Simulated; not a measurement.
## Electronic structure of CH3AlClFSi (SMILES F[Si]1(Cl)[CH2][AlH]1) in real space

```xyz
8

F     0.4004   -1.0694    2.2064
Si    0.4347   -0.8116    0.6309
Cl    2.2706   -1.4677   -0.0301
C     0.0742    0.9033    0.0019
Al   -1.0818   -0.3073   -1.0534
H    -0.7020    1.3151    0.6780
H     0.8000    1.6820   -0.2290
H    -2.1038   -0.3015   -2.2604
```

Geometry: PBE0-D4/def2-TZVP.

Computed with an electronic-structure code, RKS PBE0-D4/def2-TZVPP.

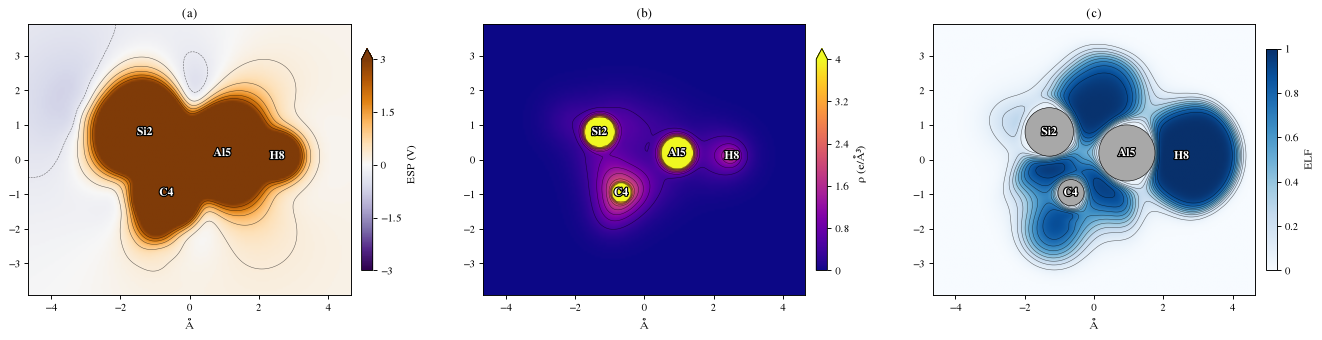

Figure 1. (a) electrostatic potential; (b) total electron density; (c) ELF on the plane of atoms Si2, Al5 and C4. Grey discs cover the atomic cores in the ELF map.

Q: Read the bonding off the picture.

A: Atoms in the plane: Si, C, Al and H. C–Si (1.86 Å): ρ at the midpoint is about 0.97 e/Å³; the ELF peaks at about 0.90 between the atoms (localised, covalent bonding). C–Al (1.98 Å): ρ is about 0.65 e/Å³ halfway; the ELF peaks at about 0.90 between the atoms, as expected for a polar covalent bond. Al–Si (2.32 Å): ρ at the midpoint is about 0.45 e/Å³; the ELF peaks at about 0.70 between the atoms. Al–H (1.58 Å): ρ at the midpoint is about 0.56 e/Å³; the ELF climbs to about 1 towards the hydrogen. In this plane, outside the dense part of the molecule, the potential is most negative (−0.7 V) near F1, which lies off the plane.

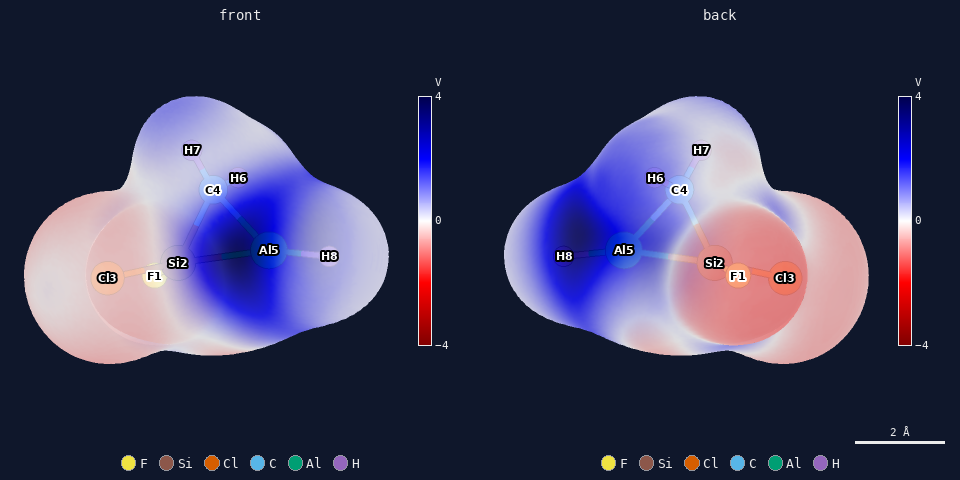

Figure 2. The electrostatic potential painted on the density surface at 0.002 e/bohr³, seen from the front and from behind; the colour scale runs from red (negative) to blue (positive).

Q: Which sites attract a positive test charge, and which a negative one?

A: A positive charge is drawn to the negative regions and a negative charge to the positive ones. The most negative region (about −1.0 V, or −23 kcal/mol for a unit charge) lies over F1, the most positive (about +3.7 V, or +85 kcal/mol for a unit charge) over Al5.

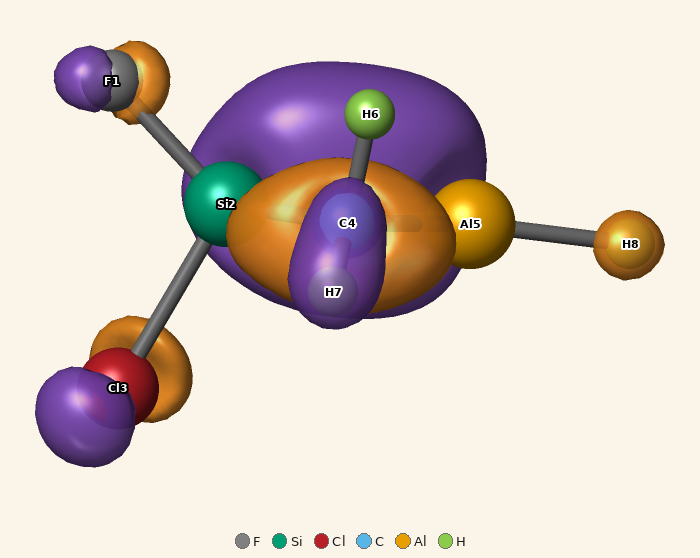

Figure 3. The HOMO at ±0.15 Å⁻³ᐟ² (orange and purple are the two phases), seen from one side.

Q: Describe this orbital and give its energy.

A: It lies mainly on Si2 (about 35 %), Al5 (about 30 %), C4 (about 15 %) and Cl3 (about 10 %). Its energy is −6.52 eV.

Run time: a run of the PBE0-D4/def2-TZVPP single point behind this (8 atoms in its input) took 5.5 s (wall time) on 2 threads of Arm Neoverse V1. Command: `dft run in.yaml --threads 2 --pin off --events-out ev --progress --plain --max-ram 4352MiB`. The host was shared with other jobs. The program was a development build.
